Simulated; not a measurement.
# BClFH: what the fields show

Input file:

```
crystal:
  periodic: [false, false, false]
  atoms:
    - { symbol: B, position_ang: [0.0, 0.0, 0.0] }
    - { symbol: Cl, position_ang: [0.0, 0.0, 1.86] }
    - { symbol: H, position_ang: [1.0305, 0.0, -0.595] }
    - { symbol: F, position_ang: [-1.1431, 0.0, -0.66] }
basis:
  gaussian: { orbitals: "6-31G*" }
hamiltonian:
  xc: hf
relax:
  f_tol: 0.02
  max_steps: 40
output:
  orbitals: {}
```

Launched as:

```sh
dft run input.yaml --threads 1 --pin off --max-ram 2048MiB --backend cpu --events-out ev --progress --plain --runs-dir out
```

The fields are those of the run's last geometry, not of the input's.

The calculation used RHF/6-31G* in the program.

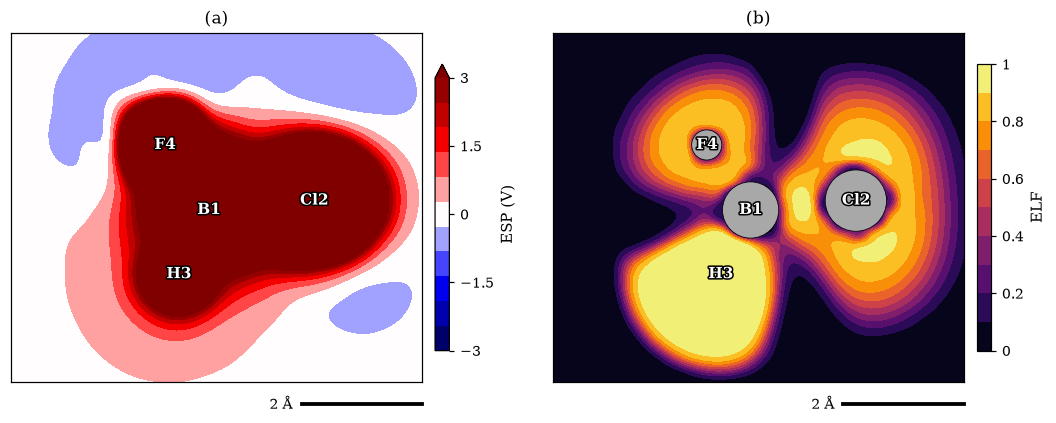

Figure 1. (a) electrostatic potential; (b) ELF on the molecular plane. Grey discs cover the atomic cores in the ELF map.

Q: What do the fields say about this system?

A:
- The section cuts through B, Cl, H and F sites.
- B–F (1.30 Å): the ELF peaks at about 0.85 between the atoms; a polar covalent bond.
- B–Cl (1.75 Å): the ELF peaks at about 0.95 between the atoms; a shared but strongly polarised pair.
- B–H (1.18 Å): the ELF climbs to about 1 towards the hydrogen, as it does in any bond to H; an ordinary covalent bond to hydrogen.
- The ELF also peaks beside Cl2 and F4, away from the bonds: lone-pair regions.
- In this plane, outside the dense part of the molecule, the potential is most negative (−0.6 V) near F4.

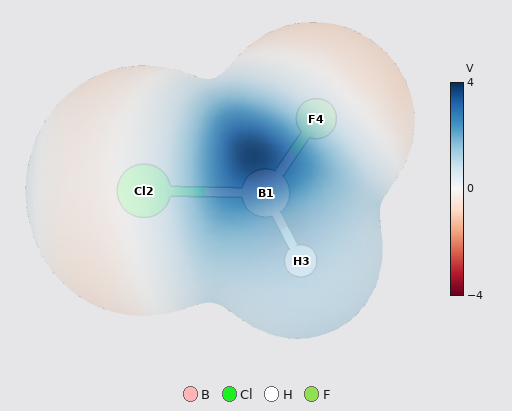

Figure 2. The electrostatic potential painted on the density surface at 0.004 e/bohr³, seen at a tilt; red is negative and blue positive.

Q: Describe the electrostatic potential map.

A: The most negative region (about −0.6 V) lies over F4, the most positive (about +3.8 V) over B1. Cl2 shows a σ-hole: about +0.4 V at the tip opposite its bond, against about −0.2 V on its flanks.

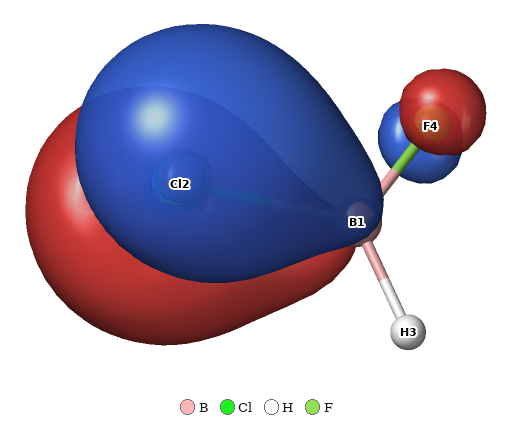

Figure 3. The HOMO−1 at ±0.1 Å⁻³ᐟ² (red and blue are the two phases), seen at a tilt.

Q: What is the character of this orbital?

A: Its weight (Hirshfeld) is mainly on Cl2 (about 90 %); it changes sign across the molecular plane (π type). Its energy is −13.31 eV.

The run behind this (4 atoms in its input) took 1.4 s of wall time on one thread of AMD EPYC 9R45 (Zen 5), with a peak memory of 0.13 GiB. The host was shared, and the program was a development build.
